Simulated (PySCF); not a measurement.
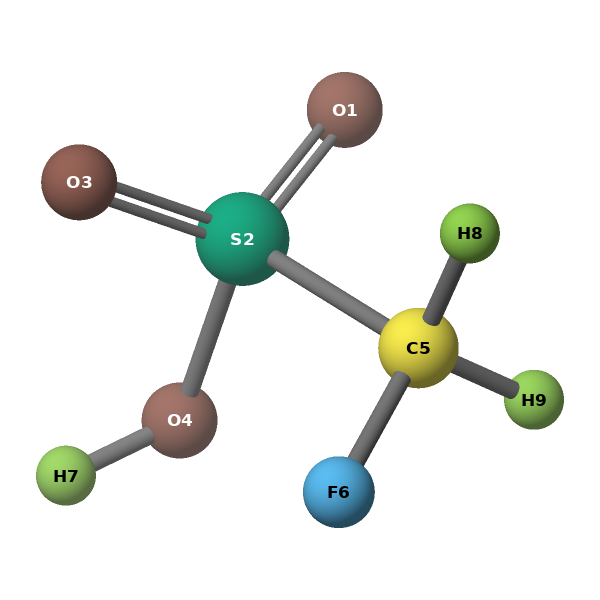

The computed structure is the end point of a PBE0-D3(BJ)/def2-SVP optimisation. No frequency run is at hand to confirm it as a minimum.

Which atoms are bonded, and how long are the bonds?

```json
{"bond": "O1–S2", "length (Å)": "1.442", "order": "double"}
{"bond": "S2–O3", "length (Å)": "1.449", "order": "double"}
{"bond": "S2–O4", "length (Å)": "1.618", "order": "single"}
{"bond": "S2–C5", "length (Å)": "1.802", "order": "single"}
{"bond": "O4–H7", "length (Å)": "0.970", "order": "single"}
{"bond": "C5–F6", "length (Å)": "1.350", "order": "single"}
{"bond": "C5–H8", "length (Å)": "1.102", "order": "single"}
{"bond": "C5–H9", "length (Å)": "1.101", "order": "single"}
```

Time and hardware: the PBE0-D3(BJ)/def2-SVP geometry optimisation behind this (9 atoms in its input) took 29 s of wall time on one thread of Arm Neoverse V2, with a peak memory of 0.43 GiB. The host was shared with other jobs, which can slow a run.
